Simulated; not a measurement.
**C₃H₄FNS: an energy map over angle C1–N2–C3 and change of the bonds N2–C1, N2–C3, all alike**

A grid of calculations on C₃H₄FNS, SMILES CN=C=C(F)S, to see where the energy is lowest and how it rises around there.

Method: RKS BHLYP-D4/def2-SVP; program: unnamed code.

## 1. Where the work starts

10 atoms, charge 0, spin multiplicity 1.

Atoms are counted from 1 here; the program's logs count them from 0.

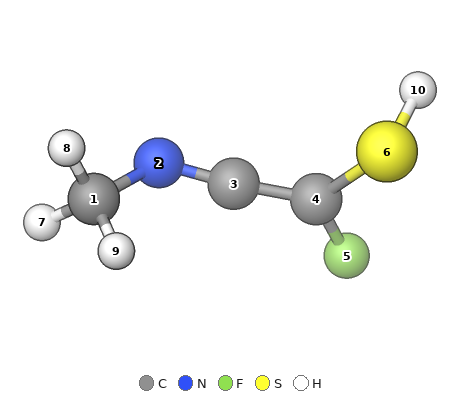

Start geometry, drawn with carbon grey, nitrogen blue, fluorine green, sulfur yellow, hydrogen white; atoms are numbered from 1 in the order of the file.

Coordinates:

```xyz
10
charge 0, multiplicity 1
C    -0.0633   -1.6100    1.2342
N    -0.5938   -0.9035    0.0835
C    -0.0694    0.0532   -0.4842
C     0.3821    1.1107   -1.1626
F     1.1609    0.9548   -2.2686
S     0.0644    2.7339   -0.5793
H     0.0277   -2.6857    0.9799
H    -0.7995   -1.5422    2.0614
H     0.9205   -1.2293    1.5855
H    -0.9464    3.0670   -1.4468
```

This geometry comes from a loose relaxation at PBE in a small basis, which is not shown.

## 2. The minimum at this level

File input.yaml:

```yaml
crystal:
  periodic: [false, false, false]
  atoms:
    - { symbol: C, position_ang: [-0.06326, -1.610016, 1.23417] }
    - { symbol: "N", position_ang: [-0.593807, -0.903492, 0.083494] }
    - { symbol: C, position_ang: [-0.069442, 0.053175, -0.484172] }
    - { symbol: C, position_ang: [0.382065, 1.110724, -1.162618] }
    - { symbol: F, position_ang: [1.160889, 0.954774, -2.268621] }
    - { symbol: S, position_ang: [0.064378, 2.733902, -0.579343] }
    - { symbol: H, position_ang: [0.027705, -2.68573, 0.979946] }
    - { symbol: H, position_ang: [-0.799511, -1.542212, 2.061426] }
    - { symbol: H, position_ang: [0.920459, -1.229305, 1.585533] }
    - { symbol: H, position_ang: [-0.946377, 3.066981, -1.446815] }
basis:
  gaussian: { orbitals: def2-SVP }
hamiltonian:
  xc: { name: BHLYP }
  dispersion: d4
output:
  forces: true
relax:
  f_tol: 0.003
  max_steps: 120
```

Launch:

```console
$ dft run input.yaml --threads 1 --pin off --max-ram 2560MiB --backend cpu --events-out ev --progress --plain --runs-dir out
```

The log of the run (excerpt; [...] marks lines left out):

```text
Warning: RAYON_NUM_THREADS=1 ignored (pool sized by the plan → 1); use --threads N
[...]
Functional definition: BHLYP
[...]
1195 factors; integrals over basis functions are off by at most 3.3e-4 eV
[...]
mean field -18202.99573805 eV, -668.9477549398 hartree, gradient 1.9e-5 eV, S^2 0.000000; 0 other end points of the search recorded, 0 dependent functions left out
[...]
reference -18202.99589972 eV, -668.9477608808 hartree; 27, 27 occupied and 81, 81 virtual orbitals, 1195 factors
relax step   1: F+E_penalty+E_count = -18203.23260359 eV  Δ(F+E_penalty+E_count) = +0.000e0 eV  max|allowed force component| = 1.440e0 eV/Å  Δτ_max = 0.0000 Å  (32 SCF iters, accepted)
[...]
relax step   4: F+E_penalty+E_count = -18203.31637557 eV  Δ(F+E_penalty+E_count) = -7.067e-3 eV  max|allowed force component| = 1.275e-1 eV/Å  Δτ_max = 0.0245 Å  (35 SCF iters, accepted)
[...]
relax step   7: F+E_penalty+E_count = -18203.31809626 eV  Δ(F+E_penalty+E_count) = -2.825e-4 eV  max|allowed force component| = 3.557e-2 eV/Å  Δτ_max = 0.0056 Å  (27 SCF iters, accepted)
[...]
relax step  10: F+E_penalty+E_count = -18203.31824998 eV  Δ(F+E_penalty+E_count) = -3.951e-5 eV  max|allowed force component| = 4.547e-3 eV/Å  Δτ_max = 0.0036 Å  (28 SCF iters, accepted)
[...]
relax step  12: F+E_penalty+E_count = -18203.31825598 eV  Δ(F+E_penalty+E_count) = -3.417e-7 eV  max|allowed force component| = 5.264e-3 eV/Å  Δτ_max = 0.0018 Å  (26 SCF iters, accepted)
[...]
relax step  13: F+E_penalty+E_count = -18203.31825809 eV  Δ(F+E_penalty+E_count) = -2.109e-6 eV  max|allowed force component| = 2.015e-3 eV/Å  Δτ_max = 0.0006 Å  (23 SCF iters, accepted)
1195 factors; integrals over basis functions are off by at most 3.0e-4 eV
[...]
mean field -18203.07840676 eV, -668.9507929586 hartree, gradient 4.3e-5 eV, S^2 0.000000; 1 other end points of the search recorded, 0 dependent functions left out
[...]
reference -18203.07856721 eV, -668.9507988552 hartree; 27, 27 occupied and 81, 81 virtual orbitals, 1195 factors
Total energy: -18203.31841855 eV, -668.9596132292 hartree
Atom 0 at    -0.057023    -1.589375     1.214162 Å, force    -0.002015     0.001970    -0.001349 eV/Å
Atom 1 at    -0.625796    -0.901848     0.079875 Å, force     0.001884    -0.000437     0.000873 eV/Å
Atom 2 at    -0.120092     0.038305    -0.484639 Å, force    -0.001125    -0.000312     0.000991 eV/Å
Atom 3 at     0.358836     1.083274    -1.122613 Å, force     0.001082    -0.000568    -0.001656 eV/Å
Atom 4 at     1.148216     0.917501    -2.192750 Å, force    -0.001153     0.000961     0.001361 eV/Å
Atom 5 at     0.062765     2.710034    -0.565889 Å, force    -0.000043    -0.000742    -0.000914 eV/Å
Atom 6 at     0.068335    -2.642882     0.955823 Å, force     0.000686    -0.000459    -0.000480 eV/Å
Atom 7 at    -0.767367    -1.540370     2.042166 Å, force     0.000287     0.000087     0.000132 eV/Å
Atom 8 at     0.904471    -1.174395     1.532660 Å, force     0.000068    -0.000709     0.000664 eV/Å
Atom 9 at    -0.889246     3.048556    -1.455797 Å, force     0.000329     0.000208     0.000378 eV/Å
Dipole moment:    -0.107364    -0.184570     0.365817 e Å
```

Run time: 74 s. Hardware: 1 thread of Arm Neoverse V2, shared host; peak memory 0.24 GiB.

Step by step: (the energy doesn't fall at every step)

| step | energy from step 1 (eV) | largest force component (eV/Å) |
| --- | --- | --- |
| 1 | 0.0000 | 1.4398 |
| 2 | -0.0767 | 0.2892 |
| 3 | -0.0751 | 0.3331 |
| 4 | -0.0838 | 0.1275 |
| 5 | -0.0847 | 0.0770 |
| 6 | -0.0852 | 0.0496 |
| 7 | -0.0855 | 0.0356 |
| 8 | -0.0856 | 0.0234 |
| 9 | -0.0856 | 0.0293 |
| 10 | -0.0856 | 0.0045 |
| 11 | -0.0857 | 0.0031 |
| 12 | -0.0857 | 0.0053 |
| 13 | -0.0857 | 0.0020 |

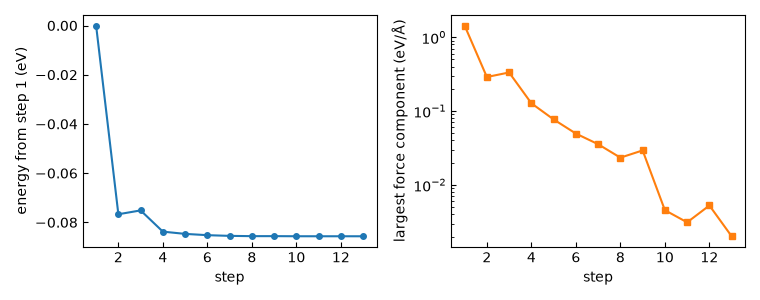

Energy and largest force along the relaxation.

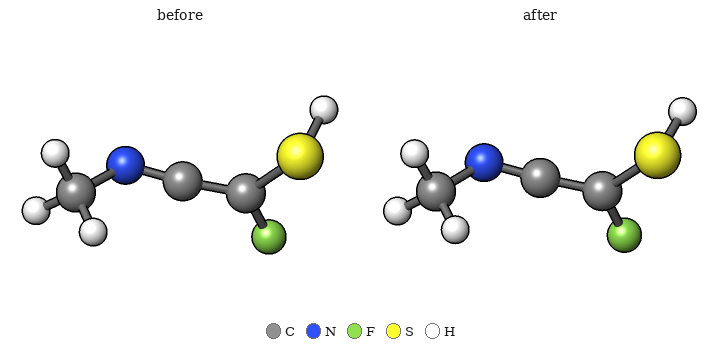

Before and after, at one scale.

Bond lengths before and after, largest changes first:

| bond | before (Å) | after (Å) | change (Å) |
| --- | --- | --- | --- |
| S6–H10 | 1.373 | 1.346 | -0.027 |
| N2–C3 | 1.230 | 1.208 | -0.022 |
| C4–F5 | 1.362 | 1.340 | -0.022 |
| C3–C4 | 1.335 | 1.315 | -0.020 |
| C1–H8 | 1.110 | 1.092 | -0.017 |
| C1–H9 | 1.112 | 1.095 | -0.017 |
| C1–H7 | 1.109 | 1.092 | -0.017 |
| C4–S6 | 1.754 | 1.745 | -0.009 |

## 3. The grid

- angle C1–N2–C3: 9 values from 80.0 to 170.0 °
- change of the bonds N2–C1, N2–C3, all alike: 9 values from −0.146 to 0.225 Å

Nothing else is relaxed (all other coordinates rigid). Energies count from the relaxed molecule at the same level. Points are written as (first, second).

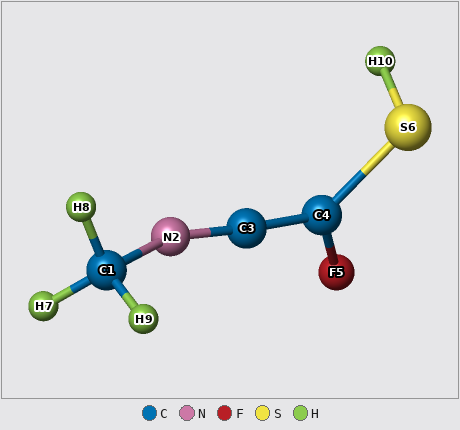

The geometry at (158.7°, 0.086 Å).

Of the runs on the grid, 3 are shown in the steps below; the others differ only in the two coordinates.

## 4. Point (125.0°, −0.007 Å)

File input.yaml:

```yaml
crystal:
  periodic: [false, false, false]
  atoms:
    - { symbol: C, position_ang: [-0.059805, -1.586059, 1.208661] }
    - { symbol: "N", position_ang: [-0.625796, -0.901848, 0.079875] }
    - { symbol: C, position_ang: [-0.123043, 0.032857, -0.481383] }
    - { symbol: C, position_ang: [0.355863, 1.077825, -1.119374] }
    - { symbol: F, position_ang: [1.145231, 0.912052, -2.189519] }
    - { symbol: S, position_ang: [0.059777, 2.704587, -0.562662] }
    - { symbol: H, position_ang: [0.065542, -2.639565, 0.950313] }
    - { symbol: H, position_ang: [-0.77016, -1.537053, 2.036656] }
    - { symbol: H, position_ang: [0.90169, -1.171095, 1.527176] }
    - { symbol: H, position_ang: [-0.892249, 3.043088, -1.452561] }
basis:
  gaussian: { orbitals: def2-SVP }
hamiltonian:
  xc: { name: BHLYP }
  dispersion: d4
output:
  forces: true
```

Launch:

```console
$ dft run input.yaml --threads 1 --pin off --max-ram 2560MiB --backend cpu --events-out ev --progress --plain --runs-dir out
```

The log of the run (excerpt; [...] marks lines left out):

```text
Warning: RAYON_NUM_THREADS=1 ignored (pool sized by the plan → 1); use --threads N
[...]
[... 1 set-up line as earlier in the session ...]
[...]
1077 factors; integrals over basis functions are off by at most 1.1e-3 eV
[...]
mean field -18203.07457827 eV, -668.9506522644 hartree, gradient 3.9e-5 eV, S^2 0.000000; 0 other end points of the search recorded, 0 dependent functions left out
[...]
reference -18203.07473897 eV, -668.9506581699 hartree; 27, 27 occupied and 81, 81 virtual orbitals, 1077 factors
Total energy: -18203.31505610 eV, -668.9594896614 hartree
Atom 0 at    -0.059805    -1.586059     1.208661 Å, force     0.045162    -0.124656     0.162760 eV/Å
Atom 1 at    -0.625796    -0.901848     0.079875 Å, force    -0.313947    -0.393723     0.156845 eV/Å
Atom 2 at    -0.123043     0.032857    -0.481383 Å, force     0.235231     0.523866    -0.351442 eV/Å
Atom 3 at     0.355863     1.077825    -1.119374 Å, force     0.007211     0.027017     0.001262 eV/Å
Atom 4 at     1.145231     0.912052    -2.189519 Å, force     0.007059    -0.003514    -0.007325 eV/Å
Atom 5 at     0.059777     2.704587    -0.562662 Å, force     0.000873    -0.006001    -0.002425 eV/Å
Atom 6 at     0.065542    -2.639565     0.950313 Å, force     0.005745    -0.009337     0.016588 eV/Å
Atom 7 at    -0.770160    -1.537053     2.036656 Å, force     0.007758    -0.011911     0.013953 eV/Å
Atom 8 at     0.901690    -1.171095     1.527176 Å, force     0.006222    -0.004070     0.008949 eV/Å
Atom 9 at    -0.892249     3.043088    -1.452561 Å, force    -0.001315     0.002331     0.000834 eV/Å
Dipole moment:    -0.111876    -0.191068     0.366291 e Å
```

Run time: 5.2 s. Hardware: 1 thread of Arm Neoverse V2, shared host; peak memory 0.21 GiB.

Energy on the map's scale: 0.0034 eV.

## 5. The run at (158.7°, 0.086 Å)

File input.yaml:

```yaml
crystal:
  periodic: [false, false, false]
  atoms:
    - { symbol: C, position_ang: [-0.398373, -1.872812, 1.239158] }
    - { symbol: "N", position_ang: [-0.625796, -0.901848, 0.079875] }
    - { symbol: C, position_ang: [-0.398061, 0.075681, -0.7362] }
    - { symbol: C, position_ang: [-0.243929, 1.074482, -1.577023] }
    - { symbol: F, position_ang: [0.369873, 0.879131, -2.752131] }
    - { symbol: S, position_ang: [-0.748577, 2.695416, -1.174718] }
    - { symbol: H, position_ang: [-0.40243, -2.891538, 0.846078] }
    - { symbol: H, position_ang: [-1.237933, -1.788925, 1.932472] }
    - { symbol: H, position_ang: [0.538224, -1.692101, 1.776046] }
    - { symbol: H, position_ang: [-1.884517, 2.728955, -1.89678] }
basis:
  gaussian: { orbitals: def2-SVP }
hamiltonian:
  xc: { name: BHLYP }
  dispersion: d4
output:
  forces: true
```

Launch:

```console
$ dft run input.yaml --threads 1 --pin off --max-ram 2560MiB --backend cpu --events-out ev --progress --plain --runs-dir out
```

The log of the run (excerpt; [...] marks lines left out):

```text
Warning: RAYON_NUM_THREADS=1 ignored (pool sized by the plan → 1); use --threads N
[...]
[... 1 set-up line as earlier in the session ...]
[...]
1077 factors; integrals over basis functions are off by at most 1.5e-3 eV
[...]
mean field -18202.00733994 eV, -668.9114319790 hartree, gradient 5.8e-5 eV, S^2 0.000000; 0 other end points of the search recorded, 0 dependent functions left out
[...]
reference -18202.00750415 eV, -668.9114380137 hartree; 27, 27 occupied and 81, 81 virtual orbitals, 1077 factors
Total energy: -18202.23340216 eV, -668.9197396125 hartree
Atom 0 at    -0.398373    -1.872812     1.239158 Å, force     0.260193     2.015360    -1.813163 eV/Å
Atom 1 at    -0.625796    -0.901848     0.079875 Å, force     0.500827     3.862723    -3.567819 eV/Å
Atom 2 at    -0.398061     0.075681    -0.736200 Å, force    -0.748446    -6.576240     6.137003 eV/Å
Atom 3 at    -0.243929     1.074482    -1.577023 Å, force    -0.041679     0.314895    -0.034418 eV/Å
Atom 4 at     0.369873     0.879131    -2.752131 Å, force     0.075836    -0.051777    -0.146800 eV/Å
Atom 5 at    -0.748577     2.695416    -1.174718 Å, force     0.018478    -0.124994    -0.017821 eV/Å
Atom 6 at    -0.402430    -2.891538     0.846078 Å, force     0.017239     0.190840    -0.260592 eV/Å
Atom 7 at    -1.237933    -1.788925     1.932472 Å, force    -0.025647     0.246568    -0.196240 eV/Å
Atom 8 at     0.538224    -1.692101     1.776046 Å, force    -0.019284     0.090927    -0.109559 eV/Å
Atom 9 at    -1.884517     2.728955    -1.896780 Å, force    -0.037516     0.031699     0.009409 eV/Å
Dipole moment:    -0.166377    -0.423170     0.546541 e Å
```

It took 5.2 s on 1 thread of Arm Neoverse V2, shared host; peak memory 0.21 GiB.

That is 1.09 eV from the zero.

## 6. Point (136.2°, 0.086 Å)

File input.yaml:

```yaml
crystal:
  periodic: [false, false, false]
  atoms:
    - { symbol: C, position_ang: [-0.143991, -1.719314, 1.279059] }
    - { symbol: "N", position_ang: [-0.625796, -0.901848, 0.079875] }
    - { symbol: C, position_ang: [-0.184844, 0.105066, -0.6021] }
    - { symbol: C, position_ang: [0.189209, 1.144406, -1.314982] }
    - { symbol: F, position_ang: [0.921706, 0.973979, -2.424124] }
    - { symbol: S, position_ang: [-0.173232, 2.775856, -0.81403] }
    - { symbol: H, position_ang: [-0.06518, -2.765964, 0.977989] }
    - { symbol: H, position_ang: [-0.900816, -1.663413, 2.064343] }
    - { symbol: H, position_ang: [0.818448, -1.379412, 1.674406] }
    - { symbol: H, position_ang: [-1.196088, 3.013979, -1.656597] }
basis:
  gaussian: { orbitals: def2-SVP }
hamiltonian:
  xc: { name: BHLYP }
  dispersion: d4
output:
  forces: true
```

Launch:

```console
$ dft run input.yaml --threads 1 --pin off --max-ram 2560MiB --backend cpu --events-out ev --progress --plain --runs-dir out
```

The log of the run (excerpt; [...] marks lines left out):

```text
Warning: RAYON_NUM_THREADS=1 ignored (pool sized by the plan → 1); use --threads N
[...]
[... 1 set-up line as earlier in the session ...]
[...]
1077 factors; integrals over basis functions are off by at most 1.4e-3 eV
[...]
mean field -18202.49638261 eV, -668.9294039659 hartree, gradient 6.2e-5 eV, S^2 0.000000; 0 other end points of the search recorded, 0 dependent functions left out
[...]
reference -18202.49654748 eV, -668.9294100245 hartree; 27, 27 occupied and 81, 81 virtual orbitals, 1077 factors
Total energy: -18202.72688034 eV, -668.9378746012 hartree
Atom 0 at    -0.143991    -1.719314     1.279059 Å, force    -0.003513     1.633248    -1.641936 eV/Å
Atom 1 at    -0.625796    -0.901848     0.079875 Å, force     1.814698     3.551384    -2.217151 eV/Å
Atom 2 at    -0.184844     0.105066    -0.602100 Å, force    -1.551811    -5.470046     4.383770 eV/Å
Atom 3 at     0.189209     1.144406    -1.314982 Å, force    -0.035359    -0.105111    -0.030844 eV/Å
Atom 4 at     0.921706     0.973979    -2.424124 Å, force    -0.047909     0.020514     0.025332 eV/Å
Atom 5 at    -0.173232     2.775856    -0.814030 Å, force    -0.013926    -0.002745    -0.004840 eV/Å
Atom 6 at    -0.065180    -2.765964     0.977989 Å, force    -0.045066     0.143682    -0.246227 eV/Å
Atom 7 at    -0.900816    -1.663413     2.064343 Å, force    -0.080887     0.191265    -0.194647 eV/Å
Atom 8 at     0.818448    -1.379412     1.674406 Å, force    -0.039741     0.039288    -0.072385 eV/Å
Atom 9 at    -1.196088     3.013979    -1.656597 Å, force     0.003513    -0.001479    -0.001070 eV/Å
Dipole moment:    -0.092558    -0.210888     0.420309 e Å
```

Wall time 5.2 s (1 thread of Arm Neoverse V2, shared host); peak memory 0.21 GiB.

Energy on the map's scale: 0.59 eV.

## 7. The map

81 points were computed. Energies in eV, from the relaxed molecule at the same level:

| change of the bonds N2–C1, N2–C3, all alike (Å) ↓, angle C1–N2–C3 (°) → | 80.0 | 91.2 | 102.5 | 113.7 | 125.0 | 136.2 | 147.5 | 158.7 | 170.0 |
| --- | --- | --- | --- | --- | --- | --- | --- | --- | --- |
| 0.225 | 3.17 | 2.33 | 2.00 | 1.98 | 2.17 | 2.49 | 2.87 | 3.25 | 3.53 |
| 0.179 | 2.78 | 1.82 | 1.43 | 1.35 | 1.50 | 1.77 | 2.12 | 2.45 | 2.70 |
| 0.133 | 2.51 | 1.42 | 0.94 | 0.81 | 0.90 | 1.13 | 1.43 | 1.72 | 1.94 |
| 0.086 | 2.39 | 1.16 | 0.58 | 0.38 | 0.41 | 0.59 | 0.84 | 1.09 | 1.27 |
| 0.040 | 2.48 | 1.09 | 0.41 | 0.13 | 0.10 | 0.22 | 0.41 | 0.61 | 0.76 |
| −0.007 | 2.85 | 1.28 | 0.48 | 0.11 | 0.00 | 0.06 | 0.19 | 0.34 | 0.46 |
| −0.053 | 3.55 | 1.80 | 0.86 | 0.39 | 0.21 | 0.19 | 0.26 | 0.36 | 0.45 |
| −0.099 | 4.70 | 2.75 | 1.67 | 1.09 | 0.81 | 0.71 | 0.72 | 0.76 | 0.81 |
| −0.146 | 6.45 | 4.29 | 3.04 | 2.33 | 1.95 | 1.76 | 1.69 | 1.68 | 1.69 |

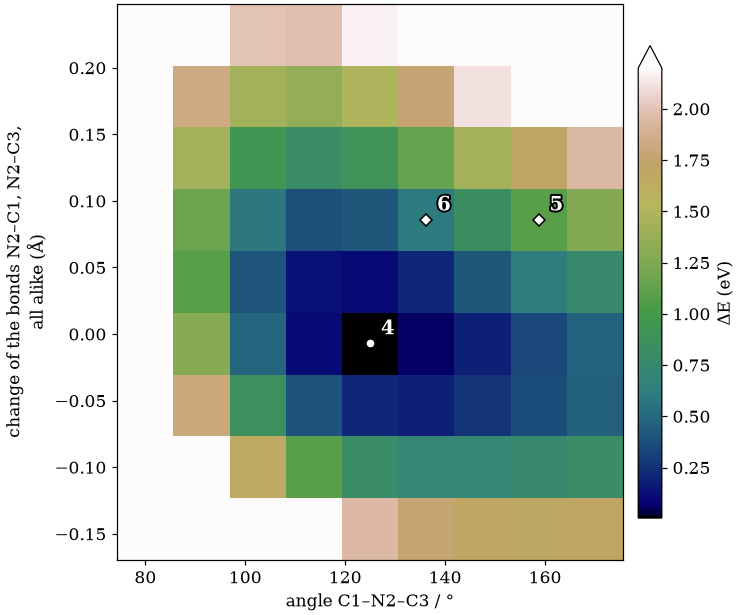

The map; numbers mark the steps of this session that print a point's run. In the figure: one coloured cell a grid point, one colour for all values above the top of the scale.

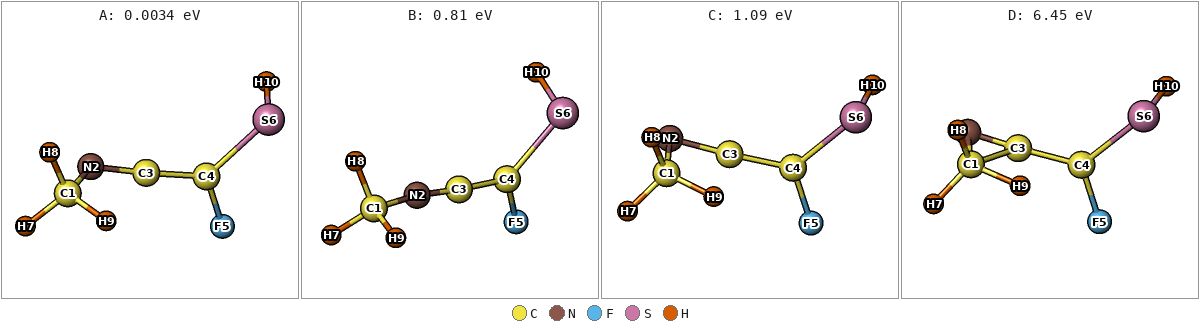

Structures on the grid, at one scale: A at (125.0°, −0.007 Å); B at (170.0°, −0.099 Å); C at (91.2°, 0.040 Å); D at (80.0°, −0.146 Å).

On the same grid, dipole moment (D):

```
change of the bonds N2–C1, N2–C3, all alike (Å) ↓, angle C1–N2–C3 (°) →  80.0  91.2  102.5  113.7  125.0  136.2  147.5  158.7  170.0
                                                                  0.225  1.51  1.49   1.47   1.51   1.70   2.06   2.59   3.20   3.73
                                                                  0.179  1.48  1.43   1.42   1.50   1.72   2.12   2.66   3.24   3.73
                                                                  0.133  1.48  1.39   1.39   1.50   1.77   2.20   2.75   3.31   3.77
                                                                  0.086  1.54  1.38   1.38   1.52   1.83   2.30   2.86   3.41   3.85
                                                                  0.040  1.64  1.42   1.40   1.57   1.93   2.43   3.00   3.55   3.97
                                                                 −0.007  1.81  1.50   1.47   1.66   2.06   2.59   3.17   3.72   4.12
                                                                 −0.053  2.03  1.65   1.59   1.79   2.21   2.77   3.37   3.91   4.30
                                                                 −0.099  2.28  1.84   1.75   1.96   2.40   2.98   3.59   4.13   4.51
                                                                 −0.146  2.57  2.09   1.96   2.17   2.62   3.21   3.83   4.37   4.75
```

## 8. Summary of results

| quantity | value |
| --- | --- |
| lowest point | (125.0°, −0.007 Å), 0.0034 eV |
| highest computed point | (80.0°, −0.146 Å), 6.45 eV above the lowest |
| dipole moment (D) | 1.38 at (91.2°, 0.086 Å) to 4.75 at (170.0°, −0.146 Å); 2.06 at the lowest point |
| time for the whole task | 9.4 min on 1 thread, shared host |

The lowest computed point is at (125.0°, −0.007 Å), 0.0034 eV from the relaxed molecule at the same level. The grid is coarse, so the true minimum lies between grid points and may sit elsewhere than the lowest one. No other kind of well shows on this grid. The highest computed point, (80.0°, −0.146 Å), lies 6.45 eV above the lowest. Round the minimum the valley is somewhat tilted: raising angle C1–N2–C3 shifts the best value of the second coordinate downwards (coupling k₁₂/√(k₁₁k₂₂) about 0.3).
